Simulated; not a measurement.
# Cl2FGeHO: molecular dynamics, part 2 of 2

Purpose: to follow the molecule's vibrations and see whether its bonds hold. The start is relaxed first. Runs: 150 steps of 0.5 fs under a Langevin thermostat at 500 K; 150 steps of 0.25 fs at constant energy, with velocities drawn for 400 K. SMILES of the start: [OH][Ge]([F])([Cl])[Cl].

RHF/def2-SVP.

## (6) Snapshots as a file

Positions (Å) and forces (eV/Å):

```xyz
6
time_fs=9.5 T=271 dE=0.0567
Ge   -0.057   -0.007    0.003    0.102    0.010   -1.107
O    -0.033   -0.053    1.716    0.124   -0.013   -0.068
H    -0.862   -0.302    2.087   -0.213   -0.080    0.430
F     1.568    0.042   -0.539   -0.723   -0.086    0.262
Cl   -1.037    1.759   -0.732    0.278   -0.500    0.181
Cl   -1.040   -1.757   -0.809    0.433    0.670    0.302
6
time_fs=19.0 T=226 dE=0.1038
Ge   -0.057   -0.022    0.006    0.048    0.144   -1.279
O    -0.018   -0.076    1.718   -0.294   -0.234    0.159
H    -0.833   -0.344    2.127    0.227    0.068    0.114
F     1.582    0.064   -0.522   -1.102   -0.145    0.290
Cl   -1.078    1.767   -0.679    0.474   -0.817    0.228
Cl   -1.047   -1.774   -0.852    0.648    0.985    0.487
6
time_fs=28.0 T=254 dE=0.1004
Ge   -0.071   -0.022    0.001    0.440    0.009   -0.021
O    -0.003   -0.086    1.746   -0.603   -0.363   -0.549
H    -0.755   -0.446    2.220    0.560    0.281   -0.406
F     1.585    0.070   -0.506   -1.391   -0.113    0.313
Cl   -1.112    1.742   -0.669    0.432   -0.595    0.189
Cl   -1.036   -1.754   -0.890    0.562    0.781    0.474
6
time_fs=37.5 T=322 dE=0.0405
Ge   -0.093   -0.018   -0.016    0.479   -0.165    0.255
O     0.036   -0.117    1.692   -0.210   -0.124    0.293
H    -0.586   -0.587    2.230   -0.008    0.056   -0.151
F     1.550    0.081   -0.454   -0.327   -0.004   -0.310
Cl   -1.112    1.713   -0.640   -0.051    0.240   -0.119
Cl   -1.020   -1.712   -0.893    0.117   -0.003    0.032
6
time_fs=47.0 T=265 dE=0.1741
Ge   -0.087   -0.025   -0.027   -0.324    0.458    0.167
O     0.064   -0.156    1.647   -0.626   -0.641    2.295
H    -0.412   -0.709    2.280    0.437    0.699   -1.089
F     1.532    0.059   -0.435    0.872    0.210   -0.800
Cl   -1.144    1.691   -0.641    0.055    0.278   -0.048
Cl   -0.993   -1.669   -0.900   -0.414   -1.004   -0.526
6
time_fs=56.0 T=570 dE=0.1735
Ge   -0.087   -0.042    0.000    0.384    1.462    0.378
O     0.088   -0.158    1.704   -1.529   -1.753    1.308
H    -0.409   -0.877    2.166    1.113    1.688   -0.975
F     1.530    0.038   -0.486    0.235    0.218   -0.453
Cl   -1.179    1.682   -0.655    0.417   -0.243    0.278
Cl   -0.973   -1.657   -0.909   -0.620   -1.373   -0.536
6
time_fs=65.5 T=661 dE=0.2686
Ge   -0.083   -0.033    0.043    1.289    1.651   -0.801
O     0.070   -0.170    1.763   -1.031   -1.464    0.099
H    -0.285   -1.004    2.128    0.604    1.430   -0.431
F     1.587    0.063   -0.497   -1.832    0.102    0.360
Cl   -1.234    1.728   -0.665    1.093   -1.243    0.758
Cl   -0.958   -1.671   -0.933   -0.123   -0.476    0.014
6
time_fs=75.0 T=1066 dE=0.3844
Ge   -0.065   -0.032    0.077    0.769    1.658   -1.268
O     0.040   -0.218    1.790   -0.027    2.156   -1.190
H    -0.037   -1.052    2.161   -0.200   -1.872    0.761
F     1.601    0.117   -0.497   -2.088   -0.041    0.597
Cl   -1.259    1.768   -0.639    1.450   -1.813    1.010
Cl   -0.944   -1.698   -0.888    0.095   -0.089    0.090
```

On run 1: Against a set 500 K the second half averages 444 K, going from 322 to 1066 K over that half. No bond forms or breaks.

## (7) Run 2

150 steps of 0.25 fs at constant energy, with velocities drawn for 400 K, from the relaxed start.

input.yaml reads:

```yaml
crystal:
  periodic: [false, false, false]
  atoms:
    - { symbol: Ge, position_ang: [-0.076342, -0.002843, -0.003803] }
    - { symbol: O, position_ang: [-0.038792, -0.01881, 1.715997] }
    - { symbol: H, position_ang: [-0.818048, -0.266952, 2.191512] }
    - { symbol: F, position_ang: [1.541739, 0.005437, -0.504913] }
    - { symbol: Cl, position_ang: [-1.006458, 1.73644, -0.774968] }
    - { symbol: Cl, position_ang: [-1.018599, -1.734671, -0.784725] }
basis:
  gaussian: { orbitals: def2-SVP }
hamiltonian:
  xc: hf
md:
  timestep: 0.25
  n_steps: 150
  ensemble: nve
  temperature: 400.0
  initial_velocities: maxwell_boltzmann
  seed: 706847
```

Started as:

```bash
> dft run input.yaml --threads 1 --pin off --max-ram 2048MiB --backend cpu --events-out ev --progress --plain --runs-dir out
```

What it wrote, cut to the lines that bear on the results:

```text
Warning: RAYON_NUM_THREADS=1 ignored (pool sized by the plan → 1); use --threads N
[...]
Functional definition: HF
[...]
1003 factors; integrals over basis functions are off by at most 2.1e-4 eV
[...]
mean field -86224.98890824 eV, -3168.7098969811 hartree, gradient 1.6e-5 eV, S^2 0.000000; 0 other end points of the search recorded, 0 dependent functions left out
[...]
reference -86224.98890824 eV, -3168.7098969811 hartree; 42, 42 occupied and 59, 59 virtual orbitals, 1003 factors
md step     0: t =     0.00 fs  T =   400.0 K  F+E_penalty+E_count = -86224.98890824 eV  E_kin = 0.206816 eV  conserved = -86224.78209224 eV  (34 SCF iters)
[...]
md step    19: t =     4.75 fs  T =   343.7 K  F+E_penalty+E_count = -86224.95977451 eV  E_kin = 0.177710 eV  conserved = -86224.78206404 eV  (36 SCF iters)
[...]
md step    38: t =     9.50 fs  T =   242.4 K  F+E_penalty+E_count = -86224.90724111 eV  E_kin = 0.125308 eV  conserved = -86224.78193348 eV  (27 SCF iters)
[...]
md step    57: t =    14.25 fs  T =   222.8 K  F+E_penalty+E_count = -86224.89710937 eV  E_kin = 0.115210 eV  conserved = -86224.78189983 eV  (26 SCF iters)
[...]
md step    74: t =    18.50 fs  T =   188.4 K  F+E_penalty+E_count = -86224.87935159 eV  E_kin = 0.097423 eV  conserved = -86224.78192856 eV  (27 SCF iters)
md step    75: t =    18.75 fs  T =   190.9 K  F+E_penalty+E_count = -86224.88065623 eV  E_kin = 0.098707 eV  conserved = -86224.78194923 eV  (27 SCF iters)
```

## (8) The log goes on: dynamics from the start

Output, continued, cut to the lines that bear on the results:

```text
md step    76: t =    19.00 fs  T =   194.8 K  F+E_penalty+E_count = -86224.88268120 eV  E_kin = 0.100705 eV  conserved = -86224.78197640 eV  (27 SCF iters)
[...]
md step    94: t =    23.50 fs  T =   147.5 K  F+E_penalty+E_count = -86224.85828941 eV  E_kin = 0.076248 eV  conserved = -86224.78204135 eV  (26 SCF iters)
[...]
md step   112: t =    28.00 fs  T =   148.3 K  F+E_penalty+E_count = -86224.85873869 eV  E_kin = 0.076680 eV  conserved = -86224.78205862 eV  (27 SCF iters)
[...]
md step   130: t =    32.50 fs  T =   213.9 K  F+E_penalty+E_count = -86224.89268532 eV  E_kin = 0.110620 eV  conserved = -86224.78206527 eV  (36 SCF iters)
[...]
md step   148: t =    37.00 fs  T =   220.2 K  F+E_penalty+E_count = -86224.89588632 eV  E_kin = 0.113850 eV  conserved = -86224.78203668 eV  (27 SCF iters)
[...]
md step   149: t =    37.25 fs  T =   211.7 K  F+E_penalty+E_count = -86224.89144799 eV  E_kin = 0.109450 eV  conserved = -86224.78199791 eV  (27 SCF iters)
[...]
md step   150: t =    37.50 fs  T =   203.0 K  F+E_penalty+E_count = -86224.88689413 eV  E_kin = 0.104936 eV  conserved = -86224.78195802 eV  (34 SCF iters)
Total energy: -86224.88689413 eV, -3168.7061480316 hartree
Atom 0 at    -0.031491     0.001460    -0.013478 Å, force    -0.717135     0.117059     0.546360 eV/Å
Atom 1 at    -0.093790    -0.138298     1.709593 Å, force     1.043672    -0.486854    -0.971492 eV/Å
Atom 2 at    -0.634965     0.386202     2.247862 Å, force    -0.773257     0.799158     0.584730 eV/Å
Atom 3 at     1.600794     0.011047    -0.464536 Å, force    -0.121996     0.036827    -0.076834 eV/Å
Atom 4 at    -1.071204     1.701405    -0.795450 Å, force     0.440090    -0.089510     0.238581 eV/Å
Atom 5 at    -1.057776    -1.676104    -0.764771 Å, force     0.128625    -0.376680    -0.321343 eV/Å
Dipole moment:    -0.300003     0.230003     0.262309 e Å
```

Wall time 5.9 min (1 thread of Arm Neoverse V2, shared host); peak memory 0.22 GiB.

## (9) Frames and traces

One step in 11; energies are changes from step 0:

| time (fs) | T (K) | potential energy change (meV/atom) | total energy change (meV/atom) |
| --- | --- | --- | --- |
| 0.0 | 400 | 0.0 | 0.00 |
| 2.8 | 344 | 4.9 | 0.03 |
| 5.5 | 312 | 7.6 | 0.02 |
| 8.2 | 288 | 9.7 | 0.00 |
| 11.0 | 236 | 14.1 | 0.02 |
| 13.8 | 226 | 15.1 | 0.03 |
| 16.5 | 236 | 14.2 | 0.01 |
| 19.2 | 199 | 17.3 | 0.01 |
| 22.0 | 145 | 22.0 | 0.03 |
| 24.8 | 130 | 23.3 | 0.01 |
| 27.5 | 134 | 22.9 | 0.01 |
| 30.2 | 152 | 21.4 | 0.03 |
| 33.0 | 207 | 16.7 | 0.01 |
| 35.8 | 229 | 14.7 | 0.01 |
| 37.5 | 203 | 17.0 | 0.02 |

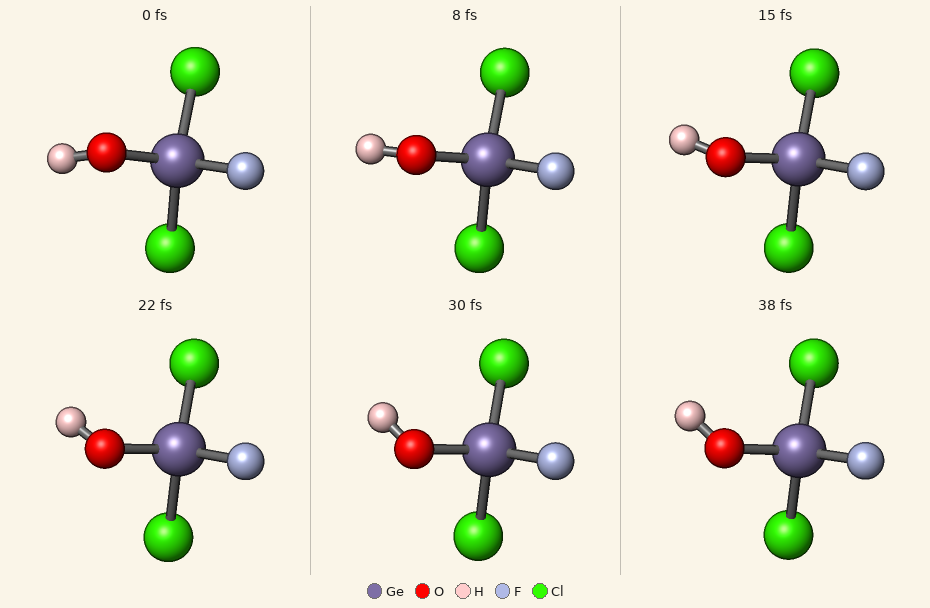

Six frames of the run, seen from a chosen angle. Sticks join atoms within a bonding distance in each frame.

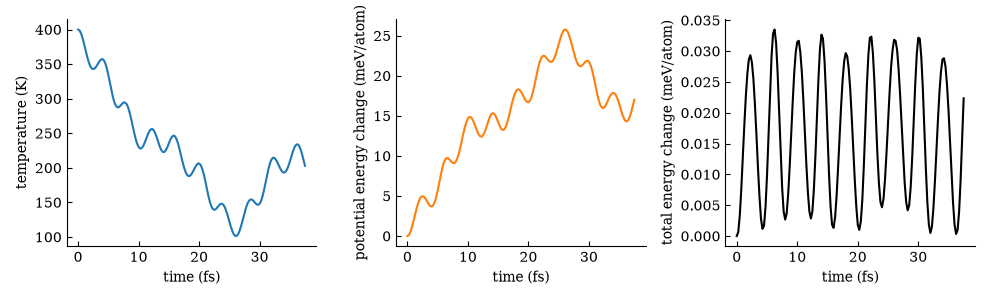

Traces against time; each panel has its own scale.

## (10) Positions and forces

Extended XYZ, with forces in eV/Å:

```xyz
6
time_fs=4.8 T=344 dE=0.0291
Ge   -0.066    0.010   -0.003   -0.332   -0.674   -0.236
O    -0.054   -0.051    1.704    0.765    0.200    0.078
H    -0.803   -0.155    2.257   -0.518   -0.064    0.080
F     1.554    0.003   -0.501   -0.102    0.037    0.067
Cl   -1.015    1.725   -0.777   -0.025    0.203   -0.051
Cl   -1.032   -1.737   -0.783    0.211    0.298    0.061
6
time_fs=9.5 T=242 dE=0.0817
Ge   -0.057    0.021   -0.003   -0.510   -1.145   -0.416
O    -0.063   -0.081    1.696   -0.540    0.231    1.412
H    -0.824   -0.036    2.292    0.887   -0.036   -1.084
F     1.566    0.001   -0.496   -0.163    0.065    0.080
Cl   -1.024    1.715   -0.779   -0.049    0.370   -0.091
Cl   -1.043   -1.738   -0.782    0.375    0.515    0.098
6
time_fs=14.0 T=223 dE=0.0918
Ge   -0.050    0.028   -0.003   -0.512   -1.451   -0.378
O    -0.070   -0.107    1.699    1.508   -0.028   -0.420
H    -0.808    0.072    2.224   -1.242    0.305    0.686
F     1.575    0.000   -0.490   -0.192    0.086    0.069
Cl   -1.032    1.707   -0.782   -0.043    0.449   -0.077
Cl   -1.052   -1.736   -0.780    0.480    0.638    0.119
6
time_fs=18.8 T=191 dE=0.1083
Ge   -0.043    0.031   -0.005   -0.444   -1.634   -0.277
O    -0.069   -0.132    1.705   -1.049    0.938    0.781
H    -0.859    0.203    2.161    1.138   -0.517   -0.554
F     1.583    0.000   -0.484   -0.150    0.106   -0.011
Cl   -1.041    1.702   -0.786   -0.008    0.459   -0.028
Cl   -1.059   -1.729   -0.777    0.514    0.649    0.089
6
time_fs=23.5 T=147 dE=0.1306
Ge   -0.038    0.030   -0.008   -0.373   -1.660   -0.027
O    -0.073   -0.148    1.715    0.251    0.500   -0.636
H    -0.822    0.292    2.072   -0.357    0.119    0.643
F     1.588    0.001   -0.477   -0.095    0.117   -0.077
Cl   -1.050    1.699   -0.789    0.081    0.372    0.067
Cl   -1.063   -1.719   -0.773    0.493    0.552    0.030
6
time_fs=28.0 T=148 dE=0.1302
Ge   -0.034    0.024   -0.011   -0.476   -1.363    0.225
O    -0.078   -0.155    1.720   -0.373    0.963   -0.515
H    -0.796    0.358    2.077    0.284   -0.291    0.330
F     1.593    0.003   -0.472   -0.048    0.111   -0.117
Cl   -1.058    1.699   -0.792    0.195    0.239    0.144
Cl   -1.063   -1.707   -0.770    0.418    0.341   -0.066
6
time_fs=32.8 T=211 dE=0.0977
Ge   -0.032    0.014   -0.013   -0.676   -0.695    0.443
O    -0.085   -0.152    1.717   -0.475    1.040   -0.083
H    -0.736    0.395    2.165    0.581   -0.510   -0.255
F     1.597    0.007   -0.468   -0.049    0.081   -0.113
Cl   -1.066    1.700   -0.794    0.326    0.072    0.200
Cl   -1.061   -1.691   -0.767    0.294    0.013   -0.192
6
time_fs=37.5 T=203 dE=0.1020
Ge   -0.032    0.002   -0.013   -0.717    0.117    0.546
O    -0.094   -0.138    1.710    1.044   -0.487   -0.972
H    -0.635    0.386    2.248   -0.773    0.799    0.585
F     1.601    0.011   -0.465   -0.122    0.037   -0.077
Cl   -1.071    1.701   -0.795    0.440   -0.089    0.239
Cl   -1.058   -1.676   -0.765    0.129   -0.377   -0.321
```

On run 2: The temperature starts at 400 K and averages 172 K in the second half, where it ranges from 101 to 234 K; a mean near half the start is what vibrations about a minimum give, since they share energy equally between motion and strain. The total energy strays from its start by at most 0.03 meV/atom, 0.2 % of the mean kinetic energy, so a step of 0.25 fs is short enough over this time. No bond forms or breaks.

## (11) Summary of results

The summary covers parts 1 to 2.

| quantity | value |
| --- | --- |
| relaxation of the start | 5 moves, 0.352 eV lower |
| run 1: length | 150 steps of 0.5 fs |
| run 1: temperature, first and last step | 417 and 1066 K |
| run 1: temperature, second half | mean 444 K, from 198 to 1066 K |
| run 1: potential energy, second half | +36 meV/atom from this run's first step |
| run 1: bonds formed or broken | 0 |
| run 2: length | 150 steps of 0.25 fs |
| run 2: temperature, first and last step | 400 and 203 K |
| run 2: temperature, second half | mean 172 K, from 101 to 234 K |
| run 2: potential energy, second half | +20 meV/atom from this run's first step |
| run 2: largest change of the total energy | 0.03 meV/atom |
| run 2: bonds formed or broken | 0 |

In words: Mean temperatures of the second halves: 444 K, 172 K. No bond formed or broke in any run. 38 fs on 6 atoms is far too short and small for converged averages. The nuclei move classically, without zero-point motion, which matters most for hydrogen.
